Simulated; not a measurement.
LaThN2 (space group R-3m, No. 166). Coordinates: coordinates from a relaxation at fixed volume with DFT PBEsol, scalar-relativistic, plane waves, PAW.

```cif
data_structure
_symmetry_space_group_name_H-M 'R-3m:H'
_symmetry_Int_Tables_number 166
_cell_length_a 3.6620
_cell_length_b 3.6620
_cell_length_c 17.9577
_cell_angle_alpha 90.000
_cell_angle_beta 90.000
_cell_angle_gamma 120.000
_cell_volume 208.55
loop_
_atom_site_label
_atom_site_type_symbol
_atom_site_symmetry_multiplicity
_atom_site_Wyckoff_symbol
_atom_site_fract_x
_atom_site_fract_y
_atom_site_fract_z
_atom_site_occupancy
La1 La 3 a 0.00000 0.00000 0.00000 1
N1 N 6 c 0.66667 0.33333 0.09126 1
Th1 Th 3 b 0.33333 0.66667 0.16667 1
```

Describe the stacking along c, with columns A (0, 0), B (1/3, 2/3), C (2/3, 1/3) of the hexagonal mesh.

La(A) – N(C) – Th(B) – N(A) – La(C) – N(B) – Th(A) – N(C) – La(B) – N(A) – Th(C) – N(B) (twelve layers in 17.96 Å).

N layers alone: CABCAB, the cubic close-packed type.

Th: three octahedral sites; La: three octahedral sites, counted in one hexagonal cell.

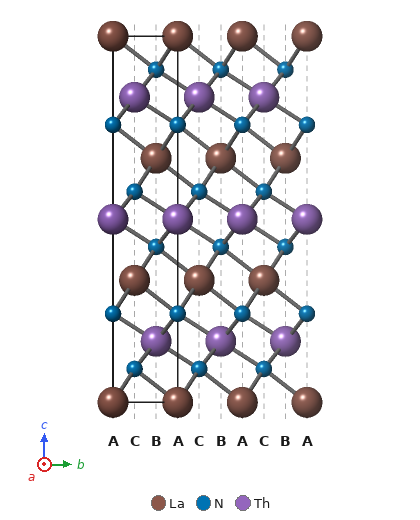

The picture looks along a close-packed row of the hexagonal mesh; c points upwards. The dashed lines mark the three columns A (0, 0), B (1/3, 2/3) and C (2/3, 1/3). The sequence starts with the first layer at or above the cell's origin.

Timing: the PBEsol fixed-volume relaxation behind this (4 atoms in its input) needed 17 s (wall time) on 4 threads (processor not recorded). Launch command: `dft run input.yaml --threads 4 --pin off --max-ram 4096MiB --backend cpu --events-out ev --progress --plain --runs-dir out`. The program was a development build.
